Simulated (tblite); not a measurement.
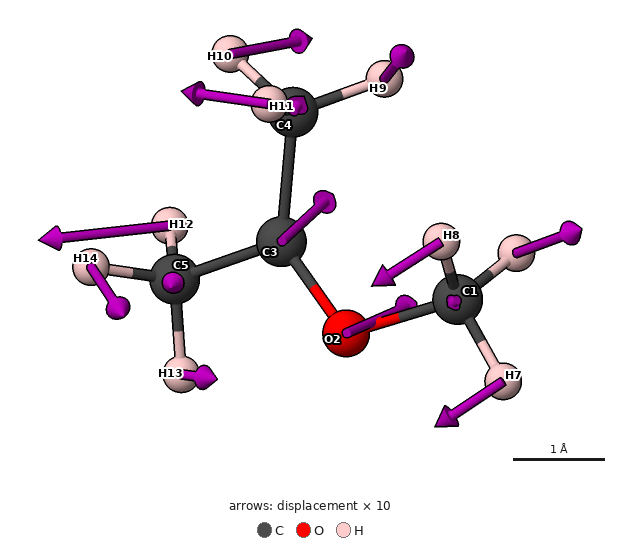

This is a relaxation of C$_{4}$H$_{9}$O (multiplicity 2). The starting structure is drawn; purple arrows show the displacements, 10 times their true length. The two geometries are superimposed by the best rigid fit.

A ball-and-stick model, seen at a tilt.

Computed with tblite, GFN2-xTB geometry optimisation, gas phase. 

> Describe the change and its energy.

The largest move after the best rigid fit is that of an H atom, 0.16 Å. Largest moves by element: H 0.16 Å, O 0.15 Å, C 0.14 Å. Some distances before and after: C–O 1.432 → 1.399 Å, C–O 1.363 → 1.385 Å, C–H 1.083 → 1.097 Å, C–H 1.098 → 1.090 Å. Bond angles that change, for instance: O–C–C 116.0° → 112.8°, C–C–H 109.5° → 112.5°, C–C–H 111.4° → 108.7°. Over 64 geometry steps the energy falls by 6.72 kJ/mol. The run took 0.25 s on 1 thread of Arm Neoverse V1, on a shared host.
